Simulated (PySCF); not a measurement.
**Run report: GeH$_{2}$OF$_{2}$, geometry relaxation**

GeH$_{2}$OF$_{2}$, multiplicity 3, SMILES [F][Ge][F].O, computed with PBE0-D3(BJ)/def2-SVPD geometry optimisation, gas phase (PySCF 2.14.0).

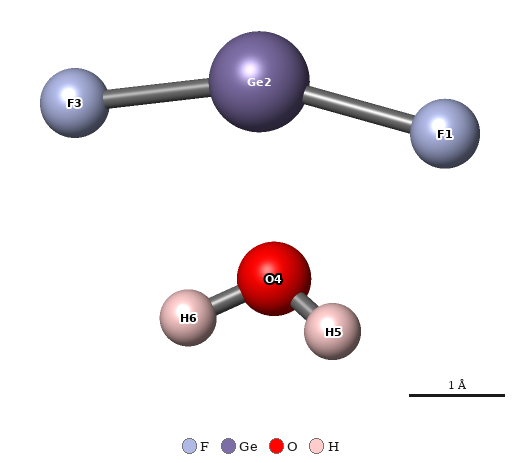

Figure 1. The structure as given in the input (ball-and-stick view, seen at a tilt; atoms are numbered from 1 in the order of the input). Sticks mark near contacts.

## Results in brief

```csv
quantity,value
outcome,converged
total energy,−2352.101186 hartree
⟨S²⟩,2.004
dipole moment,3.55 D
point group,Cs
hardware,"1 CPU thread, shared host"
wall time,65 s
peak memory,0.53 GiB
```

## Input file
```
{"job": {"xc": "PBE0", "basis": "def2-SVPD", "d3": "d3bj", "grid": 2, "kind": "geom", "shake": 0.01}, "charge": 0, "multiplicity": 3, "parts": [{"atoms": "0-2", "charge": 0, "multiplicity": 3}, {"atoms": "3-5", "charge": 0, "multiplicity": 1}]}
F      1.885205    -0.367643    -0.282513
Ge    -0.111733     0.161874     0.019947
F     -2.171395     0.109501    -0.224455
O     -0.272554    -1.212732    -1.821440
H      0.417826    -1.852133    -1.841672
H     -1.150289    -1.674847    -1.764757
```

The first line tells a small driver script what to run in PySCF; the rest is the geometry in Å.

Launch command:
```bash
OMP_NUM_THREADS=1 python <driver script> task.json out
```

## What the program printed
```
step   0  E = -2352.06634809  max force = 0.046532
step   1  E = -2352.09445118  max force = 0.028936
step   2  E = -2352.09816131  max force = 0.021776
step   3  E = -2352.09814416  max force = 0.015229
step   4  E = -2352.10018336  max force = 0.009708
step   5  E = -2352.10112945  max force = 0.002083
step   6  E = -2352.10117526  max force = 0.000505
step   7  E = -2352.10117669  max force = 0.000912
step   8  E = -2352.10118553  max force = 0.000161
optimisation converged
```

## Trajectory as extended XYZ (Å, eV, eV/Å), 9 frames, from step=0 to step=8
```
6
Properties=species:S:1:pos:R:3:forces:R:3 step=0 energy=-64002.98534
F     1.8852   -0.3676   -0.2825   -2.2649   0.6627   0.4035
Ge   -0.1117    0.1619    0.0199   -0.1017  -1.3330  -1.4269
F    -2.1714    0.1095   -0.2245    2.3928   0.0753   0.2822
O    -0.2726   -1.2127   -1.8214   -2.2428   0.8930   0.7424
H     0.4178   -1.8521   -1.8417    1.0372  -0.9165   0.0705
H    -1.1503   -1.6748   -1.7648    1.1794   0.6185  -0.0716
6
Properties=species:S:1:pos:R:3:forces:R:3 step=1 energy=-64003.75007
F     1.7748   -0.3238   -0.2562   -1.4880   0.2307   0.0468
Ge   -0.1201    0.0488   -0.0889    0.0438  -0.3175  -0.3335
F    -2.0438    0.1188   -0.2114    1.4203  -0.1076   0.0181
O    -0.2954   -1.1900   -1.7941   -0.0483   0.2052   0.2605
H     0.4234   -1.8339   -1.8124    0.1123  -0.0366   0.0175
H    -1.1419   -1.6558   -1.7518   -0.0402   0.0259  -0.0094
6
Properties=species:S:1:pos:R:3:forces:R:3 step=2 energy=-64003.85102
F     1.6475   -0.3470   -0.3088    0.4608  -0.1497  -0.1344
Ge   -0.1221    0.0011   -0.1525    0.0885   0.8618   1.1198
F    -1.9291    0.0697   -0.2611   -0.4881  -0.0116  -0.0893
O    -0.2917   -1.1487   -1.7236   -0.0833  -0.8279  -0.8121
H     0.4304   -1.7922   -1.7563    0.1038   0.0407  -0.0480
H    -1.1380   -1.6188   -1.7126   -0.0817   0.0867  -0.0360
6
Properties=species:S:1:pos:R:3:forces:R:3 step=3 energy=-64003.85056
F     1.6166   -0.2897   -0.2494    0.7831  -0.2338  -0.1902
Ge   -0.1128    0.0849   -0.0326   -0.0747  -0.0391  -0.0866
F    -1.8919    0.1277   -0.1908   -0.7340  -0.0434  -0.1648
O    -0.2967   -1.2255   -1.8258    0.0495   0.4079   0.4460
H     0.4349   -1.8590   -1.8276   -0.2433  -0.0120   0.0111
H    -1.1531   -1.6743   -1.7886    0.2194  -0.0796  -0.0156
6
Properties=species:S:1:pos:R:3:forces:R:3 step=4 energy=-64003.90605
F     1.6850   -0.3209   -0.2822   -0.4992   0.0665   0.0307
Ge   -0.1161    0.0678   -0.0569    0.0144  -0.2574  -0.3464
F    -1.9606    0.1147   -0.2237    0.4585  -0.0430   0.0090
O    -0.2948   -1.1978   -1.7864    0.0342   0.2326   0.2885
H     0.4264   -1.8402   -1.8015    0.0116   0.0038   0.0148
H    -1.1428   -1.6595   -1.7643   -0.0195  -0.0025   0.0034
6
Properties=species:S:1:pos:R:3:forces:R:3 step=5 energy=-64003.93179
F     1.6629   -0.3388   -0.3061   -0.1071  -0.0051   0.0016
Ge   -0.1176    0.0481   -0.0829    0.0107   0.0250   0.0041
F    -1.9445    0.0979   -0.2470    0.1039  -0.0222  -0.0051
O    -0.2921   -1.1791   -1.7551   -0.0184  -0.0506   0.0037
H     0.4287   -1.8222   -1.7785    0.0516   0.0198   0.0008
H    -1.1404   -1.6419   -1.7453   -0.0408   0.0331  -0.0051
6
Properties=species:S:1:pos:R:3:forces:R:3 step=6 energy=-64003.93304
F     1.6559   -0.3440   -0.3065    0.0145  -0.0255  -0.0181
Ge   -0.1149    0.0524   -0.0825   -0.0086   0.0260   0.0200
F    -1.9350    0.0959   -0.2493   -0.0209  -0.0024  -0.0073
O    -0.2948   -1.1806   -1.7536    0.0158  -0.0246   0.0118
H     0.4308   -1.8190   -1.7757   -0.0047   0.0098  -0.0077
H    -1.1449   -1.6406   -1.7473    0.0039   0.0167   0.0013
6
Properties=species:S:1:pos:R:3:forces:R:3 step=7 energy=-64003.93308
F     1.6512   -0.3515   -0.3110    0.0313  -0.0082   0.0022
Ge   -0.1170    0.0548   -0.0827    0.0260   0.0126   0.0176
F    -1.9365    0.0987   -0.2491   -0.0180  -0.0080  -0.0199
O    -0.2901   -1.1811   -1.7510   -0.0469  -0.0041   0.0057
H     0.4331   -1.8218   -1.7766   -0.0051   0.0094   0.0095
H    -1.1436   -1.6350   -1.7444    0.0127  -0.0017  -0.0151
6
Properties=species:S:1:pos:R:3:forces:R:3 step=8 energy=-64003.93332
F     1.6539   -0.3541   -0.3108    0.0065  -0.0069  -0.0014
Ge   -0.1146    0.0555   -0.0824    0.0034   0.0050   0.0083
F    -1.9351    0.0985   -0.2518   -0.0007   0.0019  -0.0057
O    -0.2933   -1.1806   -1.7497   -0.0034   0.0007   0.0030
H     0.4316   -1.8193   -1.7744   -0.0049   0.0016   0.0002
H    -1.1455   -1.6361   -1.7458   -0.0009  -0.0024  -0.0043
```

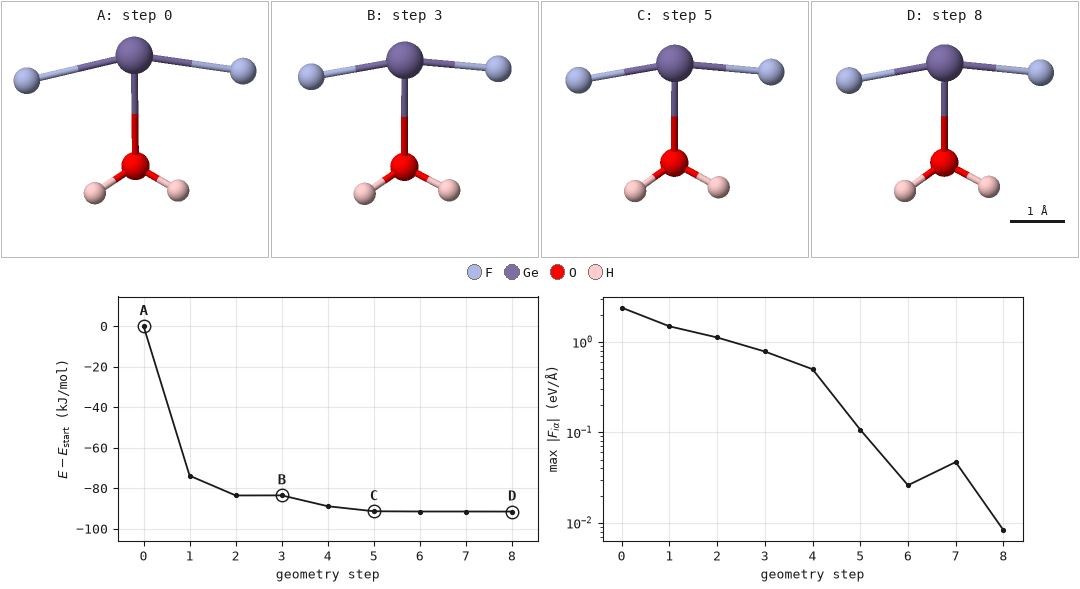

Figure 2. Frames of the relaxation (ball-and-stick view, seen at a tilt) above the curves, on which the letters mark them (steps are counted from 0).

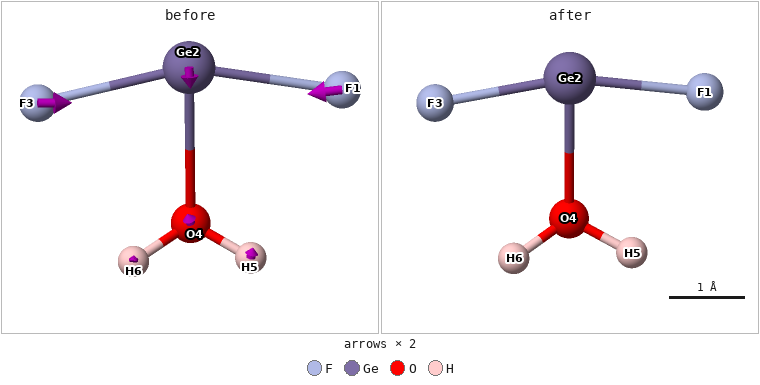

Figure 3. Before (left) and after (right) the relaxation, at one scale (ball-and-stick view, seen at a tilt). The pink arrows give the displacements, magnified 2 times. Over 8 geometry steps the energy falls by 91.5 kJ/mol. Largest force component: 2.4 eV/Å at the start, 0.0083 eV/Å at the end. The largest moves after the best rigid fit, 0.24 Å, are those of F1 and F3. By element the largest moves are F 0.24 Å, Ge 0.15 Å, O 0.08 Å, H 0.08 Å. Distances before and after: F1–Ge2 2.088 → 1.830 Å, Ge2–F3 2.075 → 1.829 Å, Ge2–O4 2.303 → 2.083 Å, O4–H6 0.994 → 0.966 Å. Among the angles that change: F1–Ge2–F3 157.8° → 162.9°, Ge2–O4–H6 107.1° → 110.6°, F1–Ge2–O4 78.4° → 81.4°. (Atoms are counted from 1 in the order of the input.)

Hardware: one thread of Intel Xeon 6975P-C. The machine was shared with other jobs.
